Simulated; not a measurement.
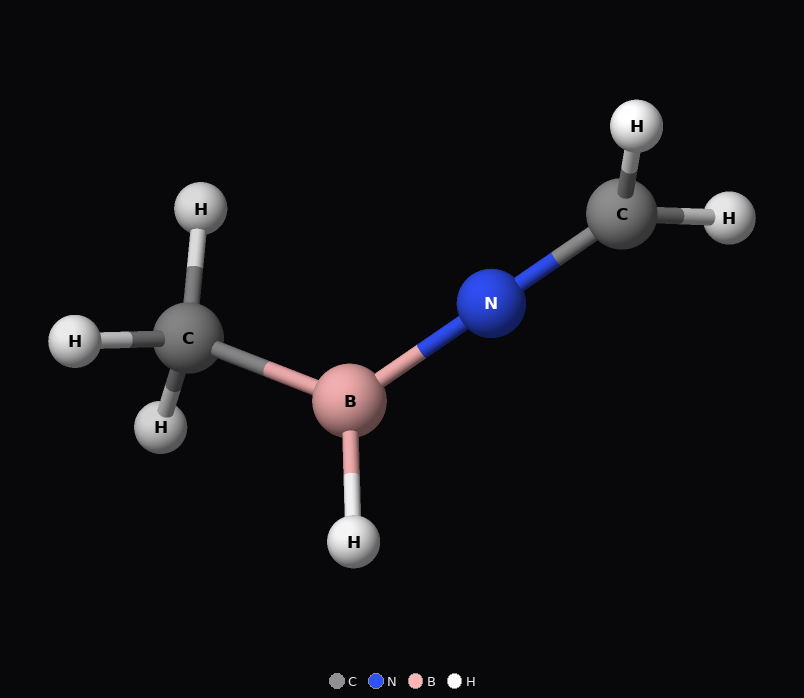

The computed structure is the end point of a PBE-D4/def2-SVP optimisation. No frequency run is at hand to confirm it as a minimum. Level of theory: RKS PBE-D4/def2-SVP.

Predict the main results.

The species is C₂H₆BN.
- dipole moment: 1.60 D
- dispersion correction: −13.5 kJ/mol

Cost: the run behind this (10 atoms in its input) took 17 s of wall time on 2 threads of Arm Neoverse V2. The host was shared, and the program was a development build.
